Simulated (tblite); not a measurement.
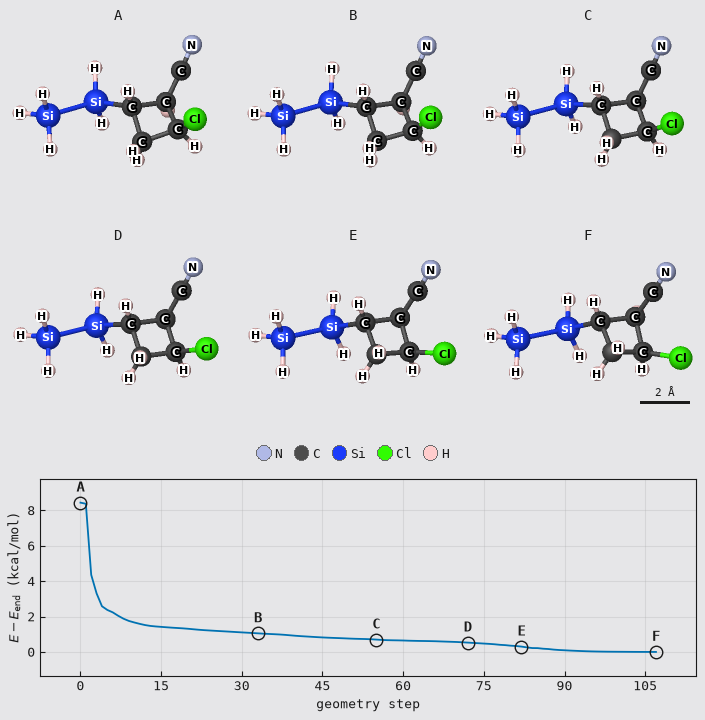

Frames of a relaxation of C₅H₁₀ClNSi₂, marked on the history of the run. A ball-and-stick model, seen at a tilt.

Method: GFN2-xTB geometry optimisation, gas phase in tblite. 

**Describe the path.**

The Cl atom moves most after the best rigid fit: 1.60 Å. By element the largest moves are Cl 1.60 Å, H 1.27 Å, N 1.12 Å, C 0.60 Å, Si 0.32 Å. Among the contacts that change: H–Si 1.497 → 1.465 Å, C–C 1.566 → 1.540 Å, C–Cl 1.801 → 1.780 Å, C–C 1.549 → 1.528 Å. Bond angles that change, for instance: C–C–C 117.1° → 111.9°, C–C–H 110.3° → 115.2°, C–Si–H 109.8° → 105.1°. Among other motions, torsion angles change about C–C by about 45°, C–C by about 45°, C–C by about 45°. After 107 geometry steps the energy has fallen by 8.44 kcal/mol. From step 0 to 33: the N atom moves most (0.23 Å), energy −7.39 kcal/mol. From step 33 to 55: the Cl atom moves most (0.42 Å), energy −0.35 kcal/mol. From step 55 to 72: the Cl atom moves most (0.40 Å), energy −0.17 kcal/mol. From step 72 to 82: the Cl atom moves most (0.36 Å), energy −0.23 kcal/mol. From step 82 to 107: the Cl atom moves most (0.33 Å), energy −0.30 kcal/mol.

Run time: the GFN2-xTB geometry optimisation behind this (19 atoms in its input) took 1.2 s on one thread of Arm Neoverse V1, with a peak memory of 0.18 GiB. The host was shared with other jobs, which can slow a run.
